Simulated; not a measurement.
C$_{2}$HAlSi

The calculation's input:

```
crystal:
  periodic: [false, false, false]
  atoms:
    - {symbol: C, position_ang: [0.922721, 1.571003, 1.044828]}
    - {symbol: C, position_ang: [0.968169, 0.336913, 0.899907]}
    - {symbol: Al, position_ang: [0.835540, 3.551343, 1.148230]}
    - {symbol: Si, position_ang: [1.069233, -1.493288, 0.940580]}
    - {symbol: H, position_ang: [0.886835, -1.651887, -0.569372]}
basis:
  gaussian: {orbitals: def2-TZVPD}
hamiltonian: {xc: pbe0}
output: {forces: true, orbitals: {seedname: orbitals}}
```

Command:

```sh
dft run input.yaml --threads 1 --pin off --max-ram 2610MiB --events-out events.jsonl --progress --plain --runs-dir runs
```

Geometry: B3LYP/6-31G*.

Theory: isolated molecule in a Gaussian basis; Kohn-Sham density functional theory, functional PBE0.

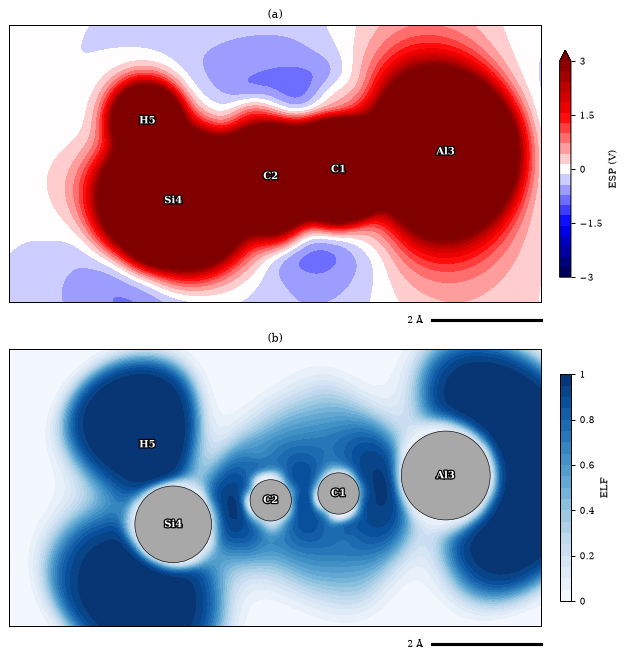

Figure 1. (a) electrostatic potential; (b) electron localisation function on the molecular plane. Grey discs cover the atomic cores in the ELF map.

### What do the fields say about this system?

The section cuts through C, Al, Si and H sites.
C–C (1.24 Å): the ELF peaks at about 0.90 between the atoms; a multiple bond.
C–Si (1.83 Å): the ELF peaks at about 0.95 between the atoms: localised, covalent bonding.
C–Al (1.98 Å): the ELF peaks at about 0.95 between the atoms: a shared but strongly polarised pair.
Si–H (1.53 Å): the ELF climbs to about 1 towards the hydrogen, as it does in any bond to H.
The ELF also peaks beside Si4, away from the bonds: lone-pair regions.
Outside the dense part of the molecule the potential is most negative (−0.9 V) near C2.

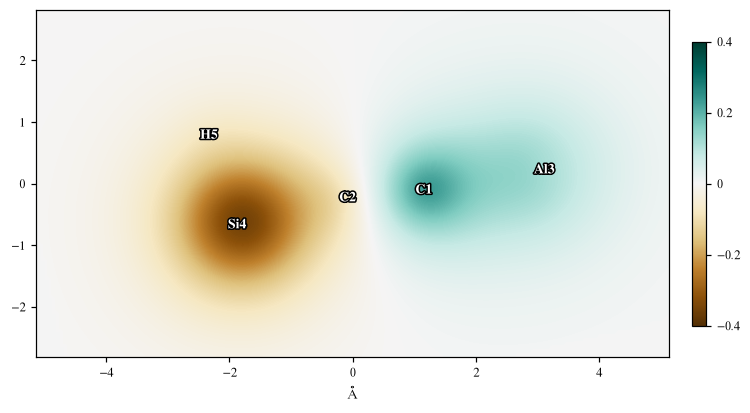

Figure 2. The LUMO on a plane 0.8 Å above the molecular plane (values in Å⁻³ᐟ²; the overall sign is arbitrary).

### What is the character of this orbital?

Its weight (Hirshfeld) is mainly on Si4 (about 60 %), Al3 (about 15 %), C1 (about 15 %) and C2 (about 10 %); it changes sign across the molecular plane (π type); π-bonding across C1–Al3; π-antibonding (a node) across C1–C2. Its energy is −3.30 eV.

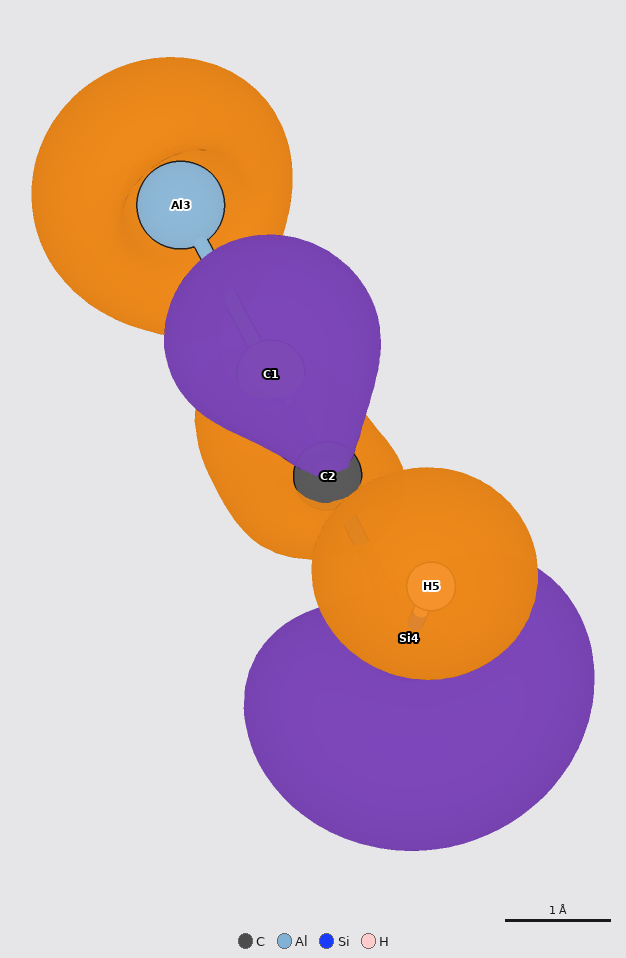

Figure 3. The HOMO−1 at ±0.08 Å⁻³ᐟ² (orange and purple are the two phases), seen at an oblique angle.

### Describe this orbital and give its energy.

By Hirshfeld shares it lies mainly on Si4 (about 50 %), Al3 (about 15 %), C1 (about 15 %), H5 (about 10 %) and C2 (about 10 %); it is symmetric in the molecular plane (an in-plane orbital: σ, lone-pair or in-plane π type). Its energy is −6.71 eV.

Cost: the run behind this (5 atoms in its input) took 14 s of wall time on one thread of Intel Xeon at 2.5 GHz (Skylake/Cascade Lake). The host was shared, and the program was a development build.
